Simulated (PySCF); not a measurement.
# Geometry relaxation, with input and output: AlH3Cl (charge −1) (part 2 of 2)

The same run, continued: AlH3Cl, charge −1; HF/pcseg-1, RHF, SS(V)PE solvent chlorobenzene (PySCF 2.14.0). The atoms were displaced at random from an optimised geometry.

Geometry of the input (Å):
```
Al 0.0965  0.0329  -0.1070
Cl -1.5700  0.0042  1.1868
H  0.2925  1.5009  -0.7429
H  -0.1549  -1.0912  -1.2297
H  1.4193  -0.3991  0.8065
```

## The program's output, continued
```
Geometry optimization cycle 12
Cartesian coordinates (Angstrom)
 Atom        New coordinates             dX        dY        dZ
  Al   0.158895   0.008848  -0.129137   -0.000048  0.000289 -0.000021
  Cl  -1.601559   0.023934   1.303075   -0.001148  0.003572 -0.000066
   H   0.257866   1.491085  -0.753735    0.004878 -0.001699 -0.002254
   H  -0.209003  -1.102817  -1.243624   -0.002103  0.000486  0.000720
   H   1.477164  -0.373246   0.737037   -0.001579 -0.002648  0.001621

WARN: PCM is an experimental feature. It is still in testing.
Features and APIs may be changed in the future.

converged SCF energy = -703.284280686023
--------------- PCMDFRHF_Scanner (+PCM) gradients ---------------
         x                y                z
0 Al    -0.0000816365     0.0000826375    -0.0001207568
1 Cl    -0.0000039860    -0.0000515811     0.0001421959
2 H     0.0000265949    -0.0000686553     0.0002392106
3 H     0.0000181924     0.0000107652    -0.0001983772
4 H     0.0000408352     0.0000268337    -0.0000622725
----------------------------------------------
cycle 12: E = -703.284280686  dE = -2.58786e-06  norm(grad) = 0.0003996
Step   11 : Displace = 1.185e-03/1.746e-03 (rms/max) Trust = 3.000e-01 (=) Grad = 1.787e-04/2.503e-04 (rms/max) E (change) = -703.2842806860 (-2.588e-06) Quality = 1.500
Hessian Eigenvalues: 6.23886e-03 8.90254e-03 3.22133e-02 ... 9.22900e-02 1.12571e-01 1.22370e-01

Geometry optimization cycle 13
Cartesian coordinates (Angstrom)
 Atom        New coordinates             dX        dY        dZ
  Al   0.159362   0.009266  -0.128625    0.000467  0.000419  0.000511
  Cl  -1.603536   0.028370   1.301501   -0.001977  0.004436 -0.001574
   H   0.262169   1.488975  -0.758373    0.004304 -0.002109 -0.004638
   H  -0.210095  -1.103367  -1.240943   -0.001092 -0.000550  0.002681
   H   1.475462  -0.375442   0.740057   -0.001702 -0.002196  0.003020

WARN: PCM is an experimental feature. It is still in testing.
Features and APIs may be changed in the future.

converged SCF energy = -703.284283529264
--------------- PCMDFRHF_Scanner (+PCM) gradients ---------------
         x                y                z
0 Al     0.0000613882     0.0001451517    -0.0003259453
1 Cl    -0.0001311888    -0.0000607004     0.0001655265
2 H     0.0000533245    -0.0000259709     0.0001735223
3 H     0.0000060714     0.0000518811    -0.0000465377
4 H     0.0000104046    -0.0001103615     0.0000334342
----------------------------------------------
cycle 13: E = -703.284283529  dE = -2.84324e-06  norm(grad) = 0.000480937
Step   12 : Displace = 1.497e-03/2.091e-03 (rms/max) Trust = 3.000e-01 (=) Grad = 2.151e-04/3.620e-04 (rms/max) E (change) = -703.2842835293 (-2.843e-06) Quality = 1.346
Hessian Eigenvalues: 5.96873e-03 8.46024e-03 2.23579e-02 ... 9.51667e-02 1.12753e-01 1.26976e-01

Geometry optimization cycle 14
Cartesian coordinates (Angstrom)
 Atom        New coordinates             dX        dY        dZ
  Al   0.159690   0.009376  -0.127718    0.000328  0.000109  0.000907
  Cl  -1.604777   0.030969   1.299872   -0.001241  0.002599 -0.001629
   H   0.263202   1.487391  -0.762257    0.001032 -0.001584 -0.003884
   H  -0.209623  -1.104628  -1.238454    0.000472 -0.001261  0.002489
   H   1.474870  -0.375304   0.742174   -0.000592  0.000137  0.002117

WARN: PCM is an experimental feature. It is still in testing.
Features and APIs may be changed in the future.

converged SCF energy = -703.284285170282
--------------- PCMDFRHF_Scanner (+PCM) gradients ---------------
         x                y                z
0 Al     0.0001338320     0.0000835609    -0.0002773446
1 Cl    -0.0001515251    -0.0000529540     0.0000839012
2 H     0.0000340424     0.0000538934     0.0000804307
3 H     0.0000062627     0.0000577750     0.0000491204
4 H    -0.0000226120    -0.0001422753     0.0000638924
----------------------------------------------
cycle 14: E = -703.28428517  dE = -1.64102e-06  norm(grad) = 0.000419255
Step   13 : Displace = 9.725e-04/1.277e-03 (rms/max) Trust = 3.000e-01 (=) Grad = 1.875e-04/3.191e-04 (rms/max) E (change) = -703.2842851703 (-1.641e-06) Quality = 1.410
Hessian Eigenvalues: 5.78804e-03 8.66951e-03 1.59024e-02 ... 9.42514e-02 1.08972e-01 1.14403e-01

Geometry optimization cycle 15
Cartesian coordinates (Angstrom)
 Atom        New coordinates             dX        dY        dZ
  Al   0.159732   0.009171  -0.126786    0.000043 -0.000205  0.000932
  Cl  -1.604829   0.032875   1.299223   -0.000052  0.001906 -0.000649
   H   0.263004   1.485750  -0.765478   -0.000198 -0.001641 -0.003221
   H  -0.209715  -1.106066  -1.236369   -0.000092 -0.001438  0.002085
   H   1.475170  -0.373928   0.743027    0.000300  0.001377  0.000853

WARN: PCM is an experimental feature. It is still in testing.
Features and APIs may be changed in the future.

converged SCF energy = -703.284286316496
--------------- PCMDFRHF_Scanner (+PCM) gradients ---------------
         x                y                z
0 Al     0.0001348188    -0.0000094194    -0.0000986477
1 Cl    -0.0000944807    -0.0000350852    -0.0000323968
2 H     0.0000092565     0.0000890546     0.0000060157
3 H    -0.0000187260     0.0000448437     0.0000785115
4 H    -0.0000308686    -0.0000893936     0.0000465173
----------------------------------------------
cycle 15: E = -703.284286316  dE = -1.14621e-06  norm(grad) = 0.00025863
Step   14 : Displace = 7.006e-04/9.205e-04 (rms/max) Trust = 3.000e-01 (=) Grad = 1.157e-04/1.673e-04 (rms/max) E (change) = -703.2842863165 (-1.146e-06) Quality = 1.346
Hessian Eigenvalues: 6.02714e-03 8.72863e-03 1.34102e-02 ... 8.89060e-02 1.09585e-01 1.15197e-01

Geometry optimization cycle 16
Cartesian coordinates (Angstrom)
 Atom        New coordinates             dX        dY        dZ
  Al   0.159326   0.008922  -0.126318   -0.000406 -0.000249  0.000468
  Cl  -1.604250   0.033687   1.299755    0.000579  0.000812  0.000532
   H   0.262323   1.484678  -0.766900   -0.000680 -0.001072 -0.001422
   H  -0.209620  -1.107040  -1.235738    0.000096 -0.000974  0.000631
   H   1.475583  -0.372444   0.742817    0.000413  0.001483 -0.000210

WARN: PCM is an experimental feature. It is still in testing.
Features and APIs may be changed in the future.

converged SCF energy = -703.284286886817
--------------- PCMDFRHF_Scanner (+PCM) gradients ---------------
         x                y                z
0 Al     0.0000359724    -0.0000471630     0.0000378799
1 Cl    -0.0000251950    -0.0000142263    -0.0000768949
2 H     0.0000112640     0.0000570969    -0.0000065971
3 H    -0.0000090363     0.0000160177     0.0000317787
4 H    -0.0000130050    -0.0000117253     0.0000138335
----------------------------------------------
cycle 16: E = -703.284286887  dE = -5.70321e-07  norm(grad) = 0.000130307
```

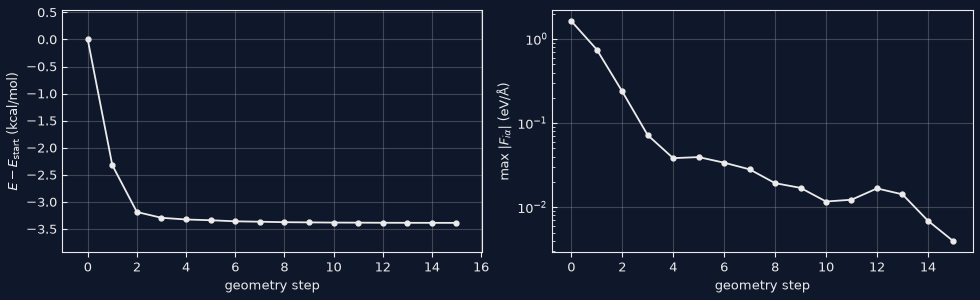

Fig. 1: Progress of the relaxation, step by step (steps are counted from 0).

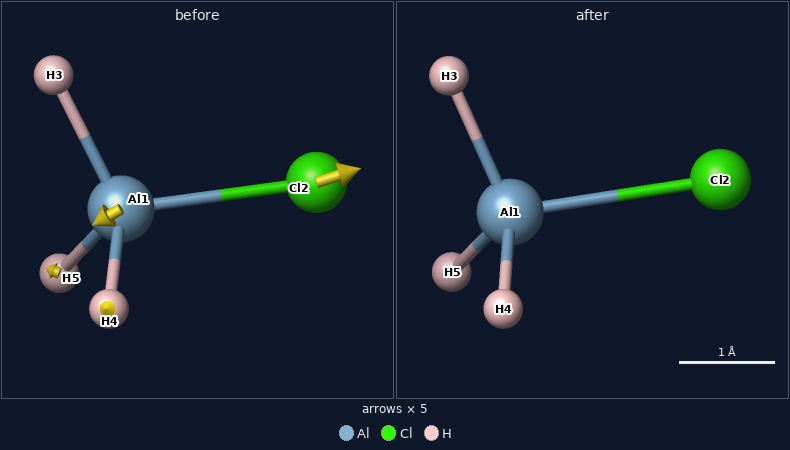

Fig. 2: Before (left) and after (right) the relaxation, at one scale (ball-and-stick view, seen at a tilt). The yellow arrows give the displacements, magnified 5 times. After 15 geometry steps the energy has fallen by 3.39 kcal/mol. Largest force component: 1.6 eV/Å at the start, 0.004 eV/Å at the end. The largest move after the best rigid fit is that of Cl2, 0.099 Å. Largest moves by element: Cl 0.099 Å, Al 0.072 Å, H 0.031 Å. Among the contacts that change: Al1–Cl2 2.110 → 2.268 Å, Al1–H5 1.665 → 1.623 Å, Al1–H4 1.608 → 1.616 Å. Among the angles that change: H4–Al1–H5 109.0° → 113.0°, Cl2–Al1–H3 110.5° → 106.8°. (Atoms are counted from 1 in the order of the input.)

```
Step   15 : Displace = 4.660e-04/6.647e-04 (rms/max) Trust = 3.000e-01 (=) Grad = 5.827e-05/8.216e-05 (rms/max) E (change) = -703.2842868868 (-5.703e-07) Quality = 1.311
Hessian Eigenvalues: 6.02714e-03 8.72863e-03 1.34102e-02 ... 8.89060e-02 1.09585e-01 1.15197e-01
Converged! =D

converged: True
Al          0.15932605        0.00892205       -0.12631774
Cl         -1.60425023        0.03368715        1.29975501
H           0.26232314        1.48467809       -0.76689996
H          -0.20961967       -1.10703995       -1.23573753
H           1.47558271       -0.37244434        0.74281721

WARN: PCM is an experimental feature. It is still in testing.
Features and APIs may be changed in the future.

converged SCF energy = -703.284286886812
total energy: -703.28428689 hartree

WARN: System has nonzero charge -1; the dipole moment is origin-dependent.
Location of origin: [0. 0. 0.]

Dipole moment(X, Y, Z, Debye):  2.33115, -0.06012, -1.82262
 ** Mulliken pop  **
pop of  0 Al 1s           1.99992
pop of  0 Al 2s           2.02871
pop of  0 Al 3s           0.36176
pop of  0 Al 4s           0.11935
pop of  0 Al 2px          1.99855
pop of  0 Al 2py          1.99940
pop of  0 Al 2pz          1.99878
pop of  0 Al 3px          0.34921
pop of  0 Al 3py          0.48102
pop of  0 Al 3pz          0.38762
pop of  0 Al 4px         -0.01337
pop of  0 Al 4py         -0.00752
pop of  0 Al 4pz         -0.01139
pop of  0 Al 3dxx         0.08465
pop of  0 Al 3dxy         0.01012
pop of  0 Al 3dxz         0.04324
pop of  0 Al 3dyy         0.10026
pop of  0 Al 3dyz         0.04052
pop of  0 Al 3dzz         0.07285
pop of  1 Cl 1s           1.99969
pop of  1 Cl 2s           2.01751
pop of  1 Cl 3s           1.12256
pop of  1 Cl 4s           0.72961
pop of  1 Cl 2px          1.99806
pop of  1 Cl 2py          1.99833
pop of  1 Cl 2pz          1.99816
pop of  1 Cl 3px          1.25077
pop of  1 Cl 3py          1.30314
pop of  1 Cl 3pz          1.27093
pop of  1 Cl 4px          0.59300
pop of  1 Cl 4py          0.67569
pop of  1 Cl 4pz          0.62098
pop of  1 Cl 3dxx         0.03398
pop of  1 Cl 3dxy         0.00056
pop of  1 Cl 3dxz         0.00435
pop of  1 Cl 3dyy         0.02138
pop of  1 Cl 3dyz         0.00045
pop of  1 Cl 3dzz         0.02887
pop of  2  H 1s           0.76573
pop of  2  H 2s           0.65881
pop of  2  H 2px          0.00004
pop of  2  H 2py          0.00286
pop of  2  H 2pz          0.00058
pop of  3  H 1s           0.76485
pop of  3  H 2s           0.66143
pop of  3  H 2px          0.00020
pop of  3  H 2py          0.00163
pop of  3  H 2pz          0.00162
pop of  4  H 1s           0.76249
pop of  4  H 2s           0.66460
pop of  4  H 2px          0.00225
pop of  4  H 2py          0.00022
pop of  4  H 2pz          0.00097
 ** Mulliken atomic charges  **
charge of    0Al =      0.95632
charge of    1Cl =     -0.66804
charge of    2H =     -0.42802
charge of    3H =     -0.42974
charge of    4H =     -0.43053
```

## Trajectory as extended XYZ (Å, eV, eV/Å), 16 frames, from step=0 to step=15
```
5
Properties=species:S:1:pos:R:3:forces:R:3 step=0 energy=-19137.19352
Al    0.0965    0.0329   -0.1070    1.6337  -0.1891  -0.6372
Cl   -1.5700    0.0042    1.1868   -1.4178   0.0710   1.1477
H     0.2925    1.5009   -0.7429   -0.0174   0.0480  -0.0187
H    -0.1549   -1.0912   -1.2297    0.0197  -0.1224  -0.2381
H     1.4193   -0.3991    0.8065   -0.2182   0.1925  -0.2537
5
Properties=species:S:1:pos:R:3:forces:R:3 step=1 energy=-19137.29419
Al    0.1144    0.0227   -0.1082    0.7507  -0.0857  -0.4732
Cl   -1.6043    0.0125    1.2263   -0.6552   0.0469   0.5879
H     0.2944    1.4979   -0.7443   -0.0706  -0.0182   0.0125
H    -0.1433   -1.1012   -1.2482    0.0038  -0.0163  -0.0573
H     1.4223   -0.3841    0.7879   -0.0287   0.0733  -0.0700
5
Properties=species:S:1:pos:R:3:forces:R:3 step=2 energy=-19137.33167
Al    0.1309    0.0125   -0.1179    0.2385   0.0130  -0.1399
Cl   -1.6252    0.0212    1.2724   -0.1515  -0.0002   0.0923
H     0.2792    1.4918   -0.7480   -0.0969  -0.0139   0.0067
H    -0.1374   -1.1093   -1.2619   -0.0312   0.0192   0.0354
H     1.4359   -0.3683    0.7690    0.0412  -0.0181   0.0055
5
Properties=species:S:1:pos:R:3:forces:R:3 step=3 energy=-19137.33630
Al    0.1423    0.0110   -0.1209    0.0721   0.0176  -0.0451
Cl   -1.6311    0.0210    1.2812   -0.0119  -0.0139   0.0004
H     0.2628    1.4911   -0.7496   -0.0567  -0.0036   0.0009
H    -0.1389   -1.1097   -1.2609   -0.0338   0.0153   0.0369
H     1.4483   -0.3656    0.7637    0.0303  -0.0154   0.0069
5
Properties=species:S:1:pos:R:3:forces:R:3 step=4 energy=-19137.33767
Al    0.1505    0.0117   -0.1229   -0.0060  -0.0036   0.0058
Cl   -1.6301    0.0176    1.2846    0.0384  -0.0127  -0.0225
H     0.2487    1.4919   -0.7511   -0.0133   0.0116  -0.0036
H    -0.1444   -1.1088   -1.2567   -0.0327   0.0053   0.0251
H     1.4588   -0.3647    0.7598    0.0136  -0.0006  -0.0047
5
Properties=species:S:1:pos:R:3:forces:R:3 step=5 energy=-19137.33826
Al    0.1544    0.0124   -0.1240   -0.0174  -0.0166   0.0125
Cl   -1.6256    0.0145    1.2861    0.0395  -0.0060  -0.0161
H     0.2415    1.4936   -0.7524    0.0060   0.0144  -0.0012
H    -0.1522   -1.1083   -1.2520   -0.0323  -0.0008   0.0149
H     1.4653   -0.3643    0.7560    0.0042   0.0090  -0.0102
5
Properties=species:S:1:pos:R:3:forces:R:3 step=6 energy=-19137.33912
Al    0.1611    0.0128   -0.1267   -0.0186  -0.0339   0.0097
Cl   -1.6126    0.0091    1.2908    0.0202   0.0083   0.0050
H     0.2308    1.4973   -0.7547    0.0299   0.0083   0.0077
H    -0.1741   -1.1085   -1.2416   -0.0227  -0.0008  -0.0084
H     1.4781   -0.3628    0.7458   -0.0088   0.0181  -0.0140
5
Properties=species:S:1:pos:R:3:forces:R:3 step=7 energy=-19137.33945
Al    0.1624    0.0116   -0.1280   -0.0123  -0.0196   0.0054
Cl   -1.6060    0.0089    1.2941    0.0033   0.0102   0.0136
H     0.2309    1.4983   -0.7542    0.0283  -0.0041   0.0083
H    -0.1857   -1.1084   -1.2389   -0.0121   0.0032  -0.0184
H     1.4818   -0.3625    0.7406   -0.0071   0.0103  -0.0089
5
Properties=species:S:1:pos:R:3:forces:R:3 step=8 energy=-19137.33983
Al    0.1605    0.0092   -0.1284    0.0107   0.0184  -0.0144
Cl   -1.6010    0.0119    1.2983   -0.0172   0.0055   0.0167
H     0.2384    1.4974   -0.7514    0.0126  -0.0194   0.0019
H    -0.1959   -1.1069   -1.2411   -0.0072   0.0035  -0.0085
H     1.4814   -0.3638    0.7363    0.0012  -0.0080   0.0043
5
Properties=species:S:1:pos:R:3:forces:R:3 step=9 energy=-19137.33998
Al    0.1597    0.0086   -0.1287    0.0116   0.0170  -0.0152
Cl   -1.6001    0.0149    1.3007   -0.0154   0.0034   0.0100
H     0.2440    1.4957   -0.7507    0.0074  -0.0129  -0.0044
H    -0.2009   -1.1054   -1.2429   -0.0045   0.0035   0.0020
H     1.4807   -0.3661    0.7351    0.0009  -0.0110   0.0076
5
Properties=species:S:1:pos:R:3:forces:R:3 step=10 energy=-19137.34013
Al    0.1589    0.0086   -0.1291    0.0079   0.0032  -0.0046
Cl   -1.6004    0.0204    1.3031   -0.0061   0.0023  -0.0022
H     0.2530    1.4928   -0.7515    0.0015   0.0001  -0.0115
H    -0.2069   -1.1033   -1.2443   -0.0015   0.0014   0.0117
H     1.4787   -0.3706    0.7354   -0.0018  -0.0070   0.0066
5
Properties=species:S:1:pos:R:3:forces:R:3 step=11 energy=-19137.34020
Al    0.1589    0.0088   -0.1291    0.0042  -0.0042   0.0062
Cl   -1.6016    0.0239    1.3031    0.0002   0.0027  -0.0073
H     0.2579    1.4911   -0.7537   -0.0014   0.0035  -0.0123
H    -0.2090   -1.1028   -1.2436   -0.0009  -0.0006   0.0102
H     1.4772   -0.3732    0.7370   -0.0021  -0.0014   0.0032
5
Properties=species:S:1:pos:R:3:forces:R:3 step=12 energy=-19137.34028
Al    0.1594    0.0093   -0.1286   -0.0032  -0.0075   0.0168
Cl   -1.6035    0.0284    1.3015    0.0067   0.0031  -0.0085
H     0.2622    1.4890   -0.7584   -0.0027   0.0013  -0.0089
H    -0.2101   -1.1034   -1.2409   -0.0003  -0.0027   0.0024
H     1.4755   -0.3754    0.7401   -0.0005   0.0057  -0.0017
5
Properties=species:S:1:pos:R:3:forces:R:3 step=13 energy=-19137.34032
Al    0.1597    0.0094   -0.1277   -0.0069  -0.0043   0.0143
Cl   -1.6048    0.0310    1.2999    0.0078   0.0027  -0.0043
H     0.2632    1.4874   -0.7623   -0.0018  -0.0028  -0.0041
H    -0.2096   -1.1046   -1.2385   -0.0003  -0.0030  -0.0025
H     1.4749   -0.3753    0.7422    0.0012   0.0073  -0.0033
5
Properties=species:S:1:pos:R:3:forces:R:3 step=14 energy=-19137.34036
Al    0.1597    0.0092   -0.1268   -0.0069   0.0005   0.0051
Cl   -1.6048    0.0329    1.2992    0.0049   0.0018   0.0017
H     0.2630    1.4857   -0.7655   -0.0005  -0.0046  -0.0003
H    -0.2097   -1.1061   -1.2364    0.0010  -0.0023  -0.0040
H     1.4752   -0.3739    0.7430    0.0016   0.0046  -0.0024
5
Properties=species:S:1:pos:R:3:forces:R:3 step=15 energy=-19137.34037
Al    0.1593    0.0089   -0.1263   -0.0019   0.0024  -0.0019
Cl   -1.6042    0.0337    1.2998    0.0013   0.0007   0.0040
H     0.2623    1.4847   -0.7669   -0.0006  -0.0029   0.0003
H    -0.2096   -1.1070   -1.2357    0.0005  -0.0008  -0.0016
H     1.4756   -0.3724    0.7428    0.0007   0.0006  -0.0007
```

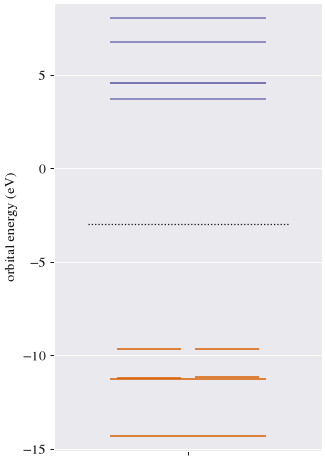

Fig. 3: Orbital energies near the frontier; the dotted line parts filled from empty levels, and levels within 0.02 eV of each other stand side by side. Highest filled −9.65 eV, lowest empty 3.70 eV, 13.35 eV apart.

## Key numbers

- outcome: converged
- total energy: −703.284287 hartree
- solvation energy: −0.070213 hartree
- basis functions: 53
- HOMO: −9.65 eV
- LUMO: 3.70 eV
- hardware: 1 thread of Arm Neoverse V2, 24 GiB of memory available, shared host
- wall time: 2.5 min
- peak memory: 0.36 GiB

Settings noted for this run: tied set to false; solver set to EDIIS (from DIIS); cart set to true.
